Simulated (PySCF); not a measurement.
## NMR shielding calculation of C$_{4}$H$_{5}$F$_{2}$S (charge −1)

C$_{4}$H$_{5}$F$_{2}$S, charge −1, computed with GIAO LC-wPBE/STO-3G NMR shielding, non-relativistic, IEF-PCM tetrahydrofuran (PySCF 2.14.0).

The geometry comes from this level: GFN2-xTB. It belongs to a series of runs on one base structure; here: solvent tetrahydrofuran; LC-wPBE/STO-3G. Figures and captions count atoms from 1; the log counts them from 0 in places.

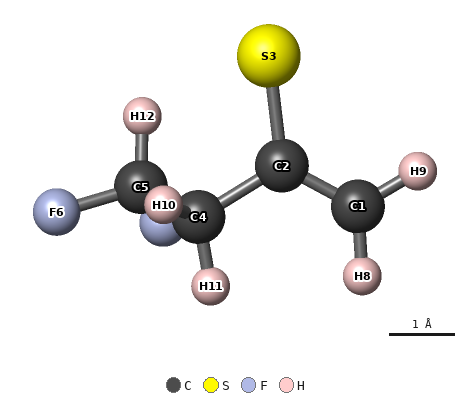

Fig. 1: The input geometry (ball-and-stick view, seen at a tilt; atoms are numbered from 1 in the order of the input).

Results in brief

```csv
quantity,value
outcome,converged
total energy,−743.684431 hartree
HOMO,−1.43 eV
LUMO,9.24 eV
"isotropic shielding, C",94.0 to 205.7 ppm
"isotropic shielding, S",500.2 ppm
"isotropic shielding, F",415.9 to 420.3 ppm
"isotropic shielding, H",29.4 to 31.8 ppm
hardware,"1 CPU thread, shared host"
wall time,4.8 s
peak memory,0.36 GiB
```

Notes

Settings chosen away from the usual ones: solvent tetrahydrofuran; LC-wPBE/STO-3G.

The input
```
{"job": {"kind": "nmr", "xc": "LC-wPBE", "basis": "STO-3G", "solvent": "tetrahydrofuran", "pop": false}, "charge": -1, "multiplicity": 1}
C      1.902710    -0.558881     0.387681
C      0.957452     0.199022    -0.185029
S      1.131867     1.037215    -1.669091
C     -0.388703     0.380456     0.496251
C     -1.499353    -0.008987    -0.449572
F     -2.716285     0.493701    -0.052116
F     -1.697239    -1.357539    -0.486203
H      1.735102    -1.067018     1.327610
H      2.865843    -0.691353    -0.074207
H     -0.532046     1.438362     0.736823
H     -0.458799    -0.211541     1.413205
H     -1.299350     0.345878    -1.471380
```

The first line tells a small driver script what to run in PySCF; the rest is the geometry in Å.

Command:
```bash
OMP_NUM_THREADS=1 python <driver script> task.json out
```

Log
```
coarse grid: 11240 points
cycle   1  E = -743.5561374370  dE =  1.016e+00  |g| = 6.674e-01  |ddm| = 4.600e+00
cycle   2  E = -743.6877983440  dE = -1.317e-01  |g| = 4.088e-01  |ddm| = 1.546e+00
cycle   3  E = -743.7350383182  dE = -4.724e-02  |g| = 4.136e-02  |ddm| = 5.226e-01
cycle   4  E = -743.7355749783  dE = -5.367e-04  |g| = 2.087e-02  |ddm| = 8.523e-02
cycle   5  E = -743.7357212267  dE = -1.462e-04  |g| = 3.411e-03  |ddm| = 3.111e-02
cycle   6  E = -743.7357276926  dE = -6.466e-06  |g| = 6.352e-04  |ddm| = 9.596e-03
final grid: 106648 points
cycle   7  E = -743.6844266958  dE = -2.356e-05  |g| = 3.252e-03  |ddm| = 1.556e-02
cycle   8  E = -743.6844292667  dE = -2.571e-06  |g| = 1.974e-03  |ddm| = 7.303e-03
cycle   9  E = -743.6844305607  dE = -1.294e-06  |g| = 2.540e-04  |ddm| = 2.717e-03
cycle  10  E = -743.6844305887  dE = -2.802e-08  |g| = 1.286e-04  |ddm| = 5.877e-04
cycle  11  E = -743.6844305961  dE = -7.407e-09  |g| = 1.735e-05  |ddm| = 2.608e-04
cycle  12  E = -743.6844305964  dE = -2.894e-10  |g| = 3.406e-06  |ddm| = 6.961e-05
```

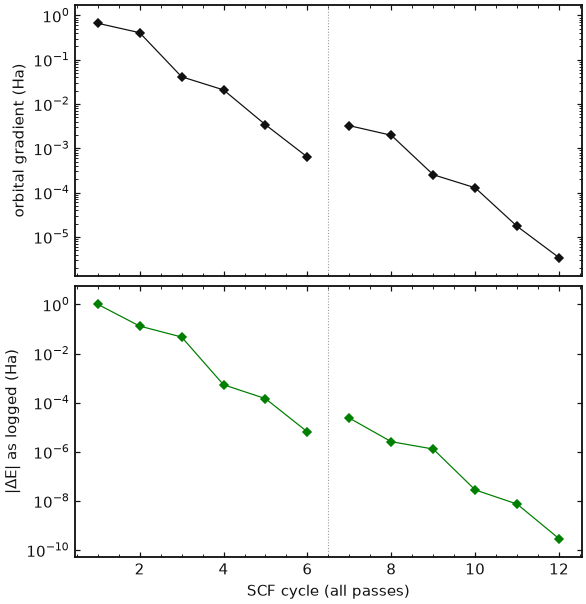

Fig. 2: Convergence of the self-consistent field: orbital gradient and size of the energy change against the SCF cycle. The dotted line marks the change from a coarse to the final integration grid. The first 6 cycles use a coarse grid, the final grid takes over at cycle 7, and the field converges after 12 cycles in all.

```
converged SCF energy = -743.6844305964

GIAO shielding tensors (ppm)
atom      isotropic    diamagn.    paramagn.     s11        s22        s33       span
  0 C      155.808     254.908     -99.099     63.637    201.331    202.457    138.821
  1 C       94.036     255.118    -161.082    -32.871    114.511    200.467    233.338
  2 S      500.189    1049.788    -549.599    319.510    400.261    780.796    461.286
  3 C      205.664     247.251     -41.586    198.256    202.759    215.978     17.723
  4 C      144.961     251.591    -106.630    117.791    151.396    165.695     47.904
  5 F      415.884     453.235     -37.351    376.594    394.263    476.796    100.202
  6 F      420.274     454.637     -34.363    371.570    410.185    479.068    107.498
  7 H       29.960      33.850      -3.891     26.133     27.576     36.169     10.036
  8 H       30.231      32.543      -2.312     26.965     27.542     36.186      9.221
  9 H       31.830      32.010      -0.180     27.496     29.350     38.645     11.149
 10 H       31.651      33.218      -1.567     26.813     30.044     38.096     11.283
 11 H       29.421      30.868      -1.447     24.180     30.651     33.432      9.252
```

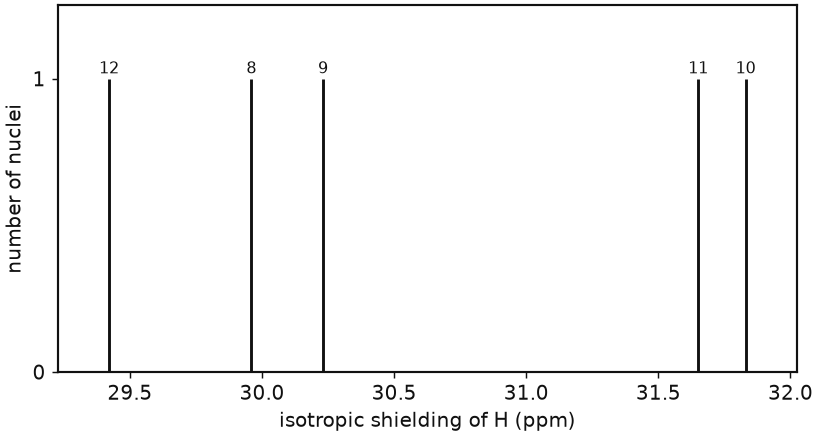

Fig. 3: Isotropic shieldings of the hydrogen nuclei in this fixed geometry, labelled by atom number; shielding grows to the right, so chemical shift grows to the left. The least shielded is H12 (29.4 ppm), the most shielded H10 (31.8 ppm).

Hardware: one thread of Arm Neoverse V2. The machine was shared with other jobs.
